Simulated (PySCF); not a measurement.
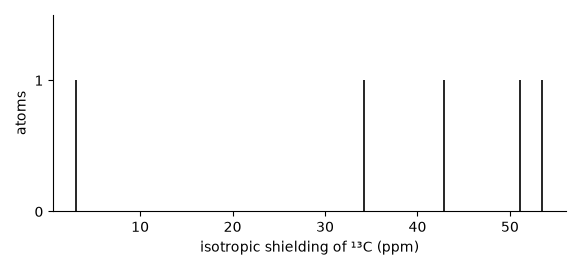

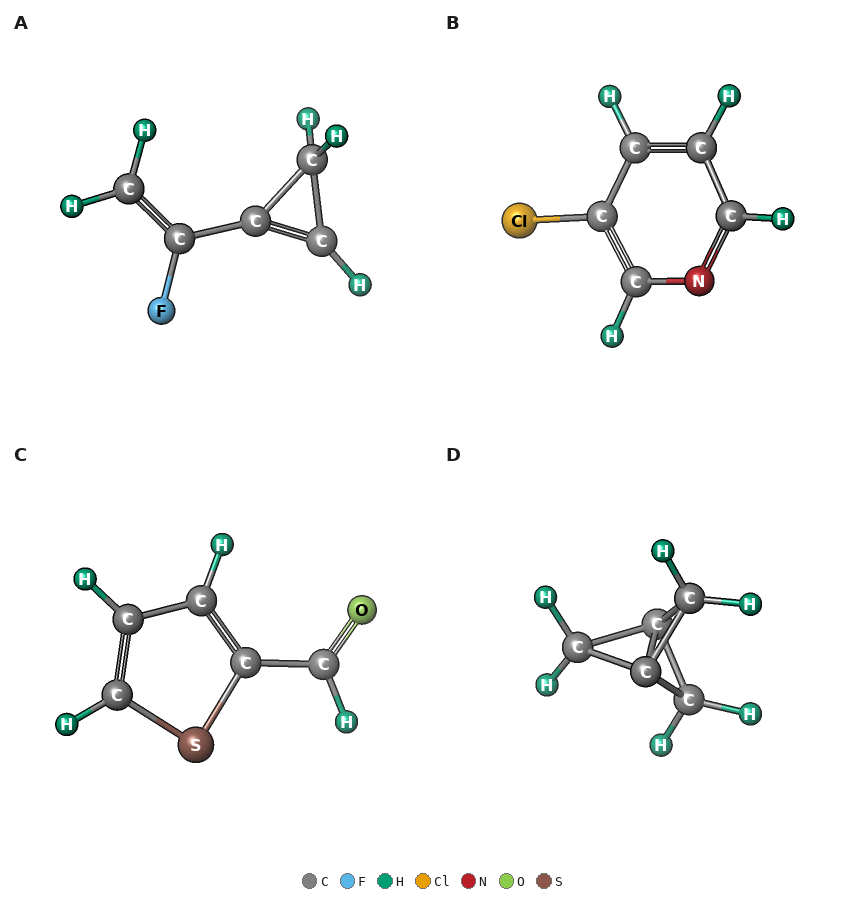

The sticks are computed shieldings of one of the molecules, for one fixed geometry (GFN2-xTB) with near-equal lines merged to their mean. Low shielding means a high chemical shift. Method: GIAO PBE0/pcSseg-1 NMR shielding, non-relativistic, gas phase (PySCF 2.14.0).

### Which molecule gives this pattern?

C, `O=Cc1cccs1`. Its 5 C atoms give lines at 3.1, 34.2, 42.9, 51.1, 53.5 ppm.

Run times: 4 timed runs behind this (PBE0/pcSseg-1 NMR shielding; inputs of 11 atoms) needed 7.7 to 16 s of wall time each, on one thread (processor not recorded).
